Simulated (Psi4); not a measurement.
# Frequency calculation of BH$_{2}$Cl (part 1 of 3)

The run: frequency calculation of BH$_{2}$Cl. Method and program: HF/cc-pVDZ, RHF (Psi4 1.11).

The geometry was optimised with hf/cc-pVDZ.

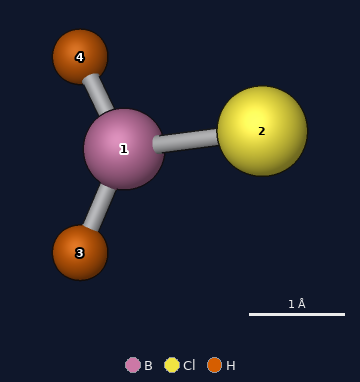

**Figure 1.** The structure as given in the input (ball-and-stick view, seen at a tilt; atoms are numbered from 1 in the order of the input).

## Input file (job.in)
```
memory 1600 mb

molecule geom {
  B     -0.134398     0.026661    -0.084764
  Cl     1.371614    -0.397156     0.724740
  H     -1.124586    -0.554836     0.231023
  H     -0.104362     0.878336    -0.916675
  symmetry c1
}

set basis cc-pVDZ
set reference rhf
set puream true
set scf_type pk
set rotational_symmetry_number 2

result = frequency("scf")
print_variables()
```

Run as:
```bash
psi4 -n 1 job.in job.out
```

## The program's output
```
Psi4 1.11 release

gradient() will perform analytic gradient computation.

   => Loading Basis Set <=

    Name: CC-PVDZ
    Role: ORBITAL
    Keyword: BASIS

         ---------------------------------------------------------
                                   SCF
                              RHF Reference
                        1 Threads,   1525 MiB Core
         ---------------------------------------------------------

  ==> Geometry <==

    Molecular point group: c1
    Full point group: C1

    Geometry (in Angstrom), charge = 0, multiplicity = 1:

       Center              X                  Y                   Z               Mass
    ------------   -----------------  -----------------  -----------------  -----------------
         B           -1.077135751143     0.303124562512    -0.578976008174    11.009305360000
         CL           0.428876248857    -0.120692437488     0.230527991826    34.968852682000
         H           -2.067323751143    -0.278372437488    -0.263189008174     1.007825032230
         H           -1.047099751143     1.154799562512    -1.410887008174     1.007825032230

  Running in c1 symmetry.

  Rotational constants: A =      7.58230  B =      0.51143  C =      0.47911 [cm^-1]
  Rotational constants: A = 227311.63132  B =  15332.13777  C =  14363.33297 [MHz]
  Nuclear repulsion =   37.287202082197624

  Charge       = 0
  Multiplicity = 1
  Electrons    = 24
  Nalpha       = 12
  Nbeta        = 12

  ==> Algorithm <==

  SCF Algorithm Type is PK.
  DIIS enabled.
  MOM disabled.
  Fractional occupation disabled.
  Guess Type is SAD.
  Energy threshold   = 1.00e-08
  Density threshold  = 1.00e-08
  Integral threshold = 1.00e-12

  ==> Primary Basis <==

  Basis Set: CC-PVDZ
    Blend: CC-PVDZ
    Number of shells: 20
    Number of basis functions: 42
    Number of Cartesian functions: 44
    Spherical Harmonics?: true
    Max angular momentum: 2

  ==> Integral Setup <==

  Using in-core PK algorithm.
   Calculation information:
      Number of atoms:                   4
      Number of AO shells:              20
      Number of primitives:             82
      Number of atomic orbitals:        44
      Number of basis functions:        42

      Integral cutoff                 1.00e-12
      Number of threads:                 1

  Performing in-core PK
  Using 816312 doubles for integral storage.
  We computed 22155 shell quartets total.
  Whereas there are 22155 unique shell quartets.

  ==> DiskJK: Disk-Based J/K Matrices <==

    J tasked:                  Yes
    K tasked:                  Yes
    wK tasked:                  No
    Memory [MiB]:             1144
    Schwarz Cutoff:          1E-12

  Minimum eigenvalue in the overlap matrix is 1.5385225694E-02.
  Reciprocal condition number of the overlap matrix is 3.9603103305E-03.
    Using symmetric orthogonalization.

  ==> Pre-Iterations <==

  SCF Guess: Superposition of Atomic Densities via on-the-fly atomic UHF (no occupation information).

   -------------------------
    Irrep   Nso     Nmo
   -------------------------
     A         42      42
   -------------------------
    Total      42      42
   -------------------------

  ==> Iterations <==

                        Total Energy        Delta E     RMS |[F,P]|

   @RHF iter SAD:  -484.82683778365595   -4.84827e+02   0.00000e+00
   @RHF iter   1:  -485.36492900741104   -5.38091e-01   2.43733e-03 DIIS/ADIIS
   @RHF iter   2:  -485.37363602340082   -8.70702e-03   7.09067e-04 DIIS/ADIIS
   @RHF iter   3:  -485.37462351808915   -9.87495e-04   3.07324e-04 DIIS/ADIIS
   @RHF iter   4:  -485.37480303994494   -1.79522e-04   6.09244e-05 DIIS
   @RHF iter   5:  -485.37481771239914   -1.46725e-05   1.90245e-05 DIIS
   @RHF iter   6:  -485.37481905546503   -1.34307e-06   4.41662e-06 DIIS
   @RHF iter   7:  -485.37481911075355   -5.52885e-08   6.49190e-07 DIIS
   @RHF iter   8:  -485.37481911164252   -8.88974e-10   8.64362e-08 DIIS
   @RHF iter   9:  -485.37481911166054   -1.80194e-11   1.17123e-08 DIIS
   @RHF iter  10:  -485.37481911166037    1.70530e-13   2.05782e-09 DIIS
  Energy and wave function converged.

  ==> Post-Iterations <==

    Orbital Energies [Eh]
    ---------------------

    Doubly Occupied:

       1A   -104.833255     2A    -10.561562     3A     -8.028595
       4A     -8.026583     5A     -8.025857     6A     -7.678272
       7A     -1.112062     8A     -0.707170     9A     -0.563227
      10A     -0.538897    11A     -0.482467    12A     -0.438340

    Virtual:

      13A      0.071006    14A      0.217803    15A      0.244427
      16A      0.310806    17A      0.389917    18A      0.418918
      19A      0.461333    20A      0.472940    21A      0.666006
      22A      0.684741    23A      0.743101    24A      0.791677
      25A      0.793007    26A      0.809401    27A      0.892327
      28A      0.952632    29A      1.012124    30A      1.058587
      31A      1.115995    32A      1.210729    33A      1.316321
      34A      1.382855    35A      1.409398    36A      1.595185
      37A      1.812219    38A      1.951372    39A      2.024087
      40A      2.237127    41A      2.565913    42A      2.585331

    Final Occupation by Irrep:
              A
    DOCC [    12 ]
    NA   [    12 ]
    NB   [    12 ]

  @RHF Final Energy:  -485.37481911166037

   => Energetics <=

    Nuclear Repulsion Energy =             37.2872020821976236
    One-Electron Energy =                -743.3314694657094606
    Two-Electron Energy =                 220.6694482718514507
    Total Energy =                       -485.3748191116603721

Computation Completed

Properties will be evaluated at   0.000000,   0.000000,   0.000000 [a0]

Properties computed using the SCF density matrix

 Multipole Moments:

 ------------------------------------------------------------------------------------
     Multipole            Electronic (a.u.)      Nuclear  (a.u.)        Total (a.u.)
 ------------------------------------------------------------------------------------

 L = 1.  Multiply by 2.5417464519 to convert [e a0] to [Debye]
 Dipole X            :          1.9192709           -2.2850682           -0.3657973
 Dipole Y            :         -0.5400846            0.6430332            0.1029486
 Dipole Z            :          1.0316704           -1.2282846           -0.1966142
 Magnitude           :                                                    0.4278589

 ------------------------------------------------------------------------------------

	total time  =          1 seconds =       0.02 minutes

         ------------------------------------------------------------
                                   SCF GRAD
         ------------------------------------------------------------

  ==> Geometry <==

    Molecular point group: c1
    Full point group: C1

    Geometry (in Angstrom), charge = 0, multiplicity = 1:

       Center              X                  Y                   Z               Mass
    ------------   -----------------  -----------------  -----------------  -----------------
         B           -1.077135751143     0.303124562512    -0.578976008174    11.009305360000
         CL           0.428876248857    -0.120692437488     0.230527991826    34.968852682000
         H           -2.067323751143    -0.278372437488    -0.263189008174     1.007825032230
         H           -1.047099751143     1.154799562512    -1.410887008174     1.007825032230

  Nuclear repulsion =   37.287202082197624

  ==> Basis Set <==

  Basis Set: CC-PVDZ
    Blend: CC-PVDZ
    Number of shells: 20
    Number of basis functions: 42
    Number of Cartesian functions: 44
    Spherical Harmonics?: true
    Max angular momentum: 2

  ==> DirectJKGrad: Integral-Direct SCF Gradients <==

    Gradient:                    1
    J tasked:                  Yes
    K tasked:                  Yes
    wK tasked:                  No
    Integrals threads:           1
    Schwarz Cutoff:          1E-12

  -Total Gradient:
     Atom            X                  Y                   Z
    ------   -----------------  -----------------  -----------------
       1       -0.000000566488     0.000002713669     0.000001456600
       2        0.000002958706    -0.000001299945     0.000001016707
       3       -0.000000778773     0.000000171560    -0.000001994195
       4       -0.000001613447    -0.000001585283    -0.000000479108

	total time  =          2 seconds =       0.03 minutes

  Based on options and gradient (rms=1.61E-06), recommend projecting translations and projecting rotations.
hessian() will perform analytic frequency computation.

   => Loading Basis Set <=

    Name: CC-PVDZ
    Role: ORBITAL
    Keyword: BASIS

         ---------------------------------------------------------
                                   SCF
                              RHF Reference
                        1 Threads,   1525 MiB Core
         ---------------------------------------------------------

  ==> Geometry <==

    Molecular point group: c1
    Full point group: C1

    Geometry (in Angstrom), charge = 0, multiplicity = 1:

       Center              X                  Y                   Z               Mass
    ------------   -----------------  -----------------  -----------------  -----------------
         B           -1.077135751143     0.303124562512    -0.578976008174    11.009305360000
         CL           0.428876248857    -0.120692437488     0.230527991826    34.968852682000
         H           -2.067323751143    -0.278372437488    -0.263189008174     1.007825032230
         H           -1.047099751143     1.154799562512    -1.410887008174     1.007825032230

  Running in c1 symmetry.

  Rotational constants: A =      7.58230  B =      0.51143  C =      0.47911 [cm^-1]
  Rotational constants: A = 227311.63132  B =  15332.13777  C =  14363.33297 [MHz]
  Nuclear repulsion =   37.287202082197624

  Charge       = 0
  Multiplicity = 1
  Electrons    = 24
  Nalpha       = 12
  Nbeta        = 12

  ==> Algorithm <==

  SCF Algorithm Type is PK.
  DIIS enabled.
  MOM disabled.
  Fractional occupation disabled.
  Guess Type is SAD.
  Energy threshold   = 1.00e-08
  Density threshold  = 1.00e-08
  Integral threshold = 1.00e-12

  ==> Primary Basis <==

  Basis Set: CC-PVDZ
    Blend: CC-PVDZ
    Number of shells: 20
    Number of basis functions: 42
    Number of Cartesian functions: 44
    Spherical Harmonics?: true
    Max angular momentum: 2

  ==> Integral Setup <==

  Using in-core PK algorithm.
   Calculation information:
      Number of atoms:                   4
      Number of AO shells:              20
      Number of primitives:             82
      Number of atomic orbitals:        44
      Number of basis functions:        42

      Integral cutoff                 1.00e-12
      Number of threads:                 1

  Performing in-core PK
  Using 816312 doubles for integral storage.
  We computed 22155 shell quartets total.
  Whereas there are 22155 unique shell quartets.

  ==> DiskJK: Disk-Based J/K Matrices <==

    J tasked:                  Yes
    K tasked:                  Yes
    wK tasked:                  No
    Memory [MiB]:             1144
    Schwarz Cutoff:          1E-12

  Minimum eigenvalue in the overlap matrix is 1.5385225694E-02.
  Reciprocal condition number of the overlap matrix is 3.9603103305E-03.
    Using symmetric orthogonalization.

  ==> Pre-Iterations <==

  SCF Guess: Superposition of Atomic Densities via on-the-fly atomic UHF (no occupation information).

   -------------------------
    Irrep   Nso     Nmo
   -------------------------
     A         42      42
   -------------------------
    Total      42      42
   -------------------------

  ==> Iterations <==

                        Total Energy        Delta E     RMS |[F,P]|

   @RHF iter SAD:  -484.82683778365595   -4.84827e+02   0.00000e+00
   @RHF iter   1:  -485.36492900741104   -5.38091e-01   2.43733e-03 DIIS/ADIIS
   @RHF iter   2:  -485.37363602340082   -8.70702e-03   7.09067e-04 DIIS/ADIIS
   @RHF iter   3:  -485.37462351808915   -9.87495e-04   3.07324e-04 DIIS/ADIIS
   @RHF iter   4:  -485.37480303994494   -1.79522e-04   6.09244e-05 DIIS
   @RHF iter   5:  -485.37481771239914   -1.46725e-05   1.90245e-05 DIIS
   @RHF iter   6:  -485.37481905546503   -1.34307e-06   4.41662e-06 DIIS
   @RHF iter   7:  -485.37481911075355   -5.52885e-08   6.49190e-07 DIIS
   @RHF iter   8:  -485.37481911164252   -8.88974e-10   8.64362e-08 DIIS
   @RHF iter   9:  -485.37481911166054   -1.80194e-11   1.17123e-08 DIIS
   @RHF iter  10:  -485.37481911166037    1.70530e-13   2.05782e-09 DIIS
  Energy and wave function converged.

  ==> Post-Iterations <==

    Orbital Energies [Eh]
    ---------------------

    Doubly Occupied:

       1A   -104.833255     2A    -10.561562     3A     -8.028595
       4A     -8.026583     5A     -8.025857     6A     -7.678272
       7A     -1.112062     8A     -0.707170     9A     -0.563227
      10A     -0.538897    11A     -0.482467    12A     -0.438340

    Virtual:

      13A      0.071006    14A      0.217803    15A      0.244427
      16A      0.310806    17A      0.389917    18A      0.418918
      19A      0.461333    20A      0.472940    21A      0.666006
      22A      0.684741    23A      0.743101    24A      0.791677
      25A      0.793007    26A      0.809401    27A      0.892327
      28A      0.952632    29A      1.012124    30A      1.058587
      31A      1.115995    32A      1.210729    33A      1.316321
      34A      1.382855    35A      1.409398    36A      1.595185
      37A      1.812219    38A      1.951372    39A      2.024087
      40A      2.237127    41A      2.565913    42A      2.585331

    Final Occupation by Irrep:
              A
    DOCC [    12 ]
    NA   [    12 ]
    NB   [    12 ]

  @RHF Final Energy:  -485.37481911166037

   => Energetics <=

    Nuclear Repulsion Energy =             37.2872020821976236
    One-Electron Energy =                -743.3314694657094606
    Two-Electron Energy =                 220.6694482718514507
    Total Energy =                       -485.3748191116603721

Computation Completed

Properties will be evaluated at   0.000000,   0.000000,   0.000000 [a0]

Properties computed using the SCF density matrix

 Multipole Moments:

 ------------------------------------------------------------------------------------
     Multipole            Electronic (a.u.)      Nuclear  (a.u.)        Total (a.u.)
 ------------------------------------------------------------------------------------

 L = 1.  Multiply by 2.5417464519 to convert [e a0] to [Debye]
 Dipole X            :          1.9192709           -2.2850682           -0.3657973
 Dipole Y            :         -0.5400846            0.6430332            0.1029486
 Dipole Z            :          1.0316704           -1.2282846           -0.1966142
 Magnitude           :                                                    0.4278589

 ------------------------------------------------------------------------------------

	total time  =          1 seconds =       0.02 minutes

         ------------------------------------------------------------
                                   SCF HESS
         ------------------------------------------------------------

  ==> Geometry <==

    Molecular point group: c1
    Full point group: C1

    Geometry (in Angstrom), charge = 0, multiplicity = 1:

       Center              X                  Y                   Z               Mass
    ------------   -----------------  -----------------  -----------------  -----------------
         B           -1.077135751143     0.303124562512    -0.578976008174    11.009305360000
         CL           0.428876248857    -0.120692437488     0.230527991826    34.968852682000
         H           -2.067323751143    -0.278372437488    -0.263189008174     1.007825032230
         H           -1.047099751143     1.154799562512    -1.410887008174     1.007825032230

  Nuclear repulsion =   37.287202082197624

  ==> Basis Set <==

  Basis Set: CC-PVDZ
    Blend: CC-PVDZ
    Number of shells: 20
    Number of basis functions: 42
    Number of Cartesian functions: 44
    Spherical Harmonics?: true
    Max angular momentum: 2

  ==> DirectJKGrad: Integral-Direct SCF Gradients <==

    Gradient:                    2
    J tasked:                  Yes
    K tasked:                  Yes
    wK tasked:                  No
    Integrals threads:           1
    Schwarz Cutoff:          1E-12

  ## JHess (Symmetry 0) ##
  Irrep: 1 Size: 12 x 12

                 1                   2                   3                   4                   5

    1    -3.43371501362477    -1.01072900621409     2.76881862541727    -0.00642015724852     1.52716314214814
    2    -1.01072900621409    -8.68999841104790    -1.79964131815224     1.52716911437522     5.32774048446454
    3     2.76881862541727    -1.79964131815224    -7.75432103715870    -3.06195218015185     1.03825893346756
    4    -0.00642015724852     1.52716911437522    -3.06195218015185     0.30447785204313    -1.48795058476472
    5     1.52716314214814     5.32774048446454     1.03825893346756    -1.48795058476472    -5.25966053986145
    6    -3.06195878655484     1.03826400278334     4.15807478224272     3.14115165970217    -1.24812310681289
    7     1.21052513454906    -0.58278891651784     0.33403987964957    -0.35515237552908    -0.11072440973497
    8    -0.50605695639987     1.88253264090011     0.11763589724101    -0.16004103141828     0.04744332431873
    9     0.25839517692915     0.09768194609584     2.10625189524406     0.04525064295106     0.00089551988460
   10     2.22961003632420     0.06634880835670    -0.04090632491499     0.05709468073620     0.07151185235146
   11    -0.01037717953419     1.47972528568330     0.64374648744367     0.12082250180769    -0.11552326892363
   12     0.03474498420844     0.66369536927306     1.48999435967193    -0.12445012250134     0.20896865346072

                 6                   7                   8                   9                  10
```

The Psi4 run behind this (4 atoms in its input) took 17 s on one thread of Intel Xeon Platinum 8259CL (Skylake/Cascade Lake). The host was shared, so the time is rough.
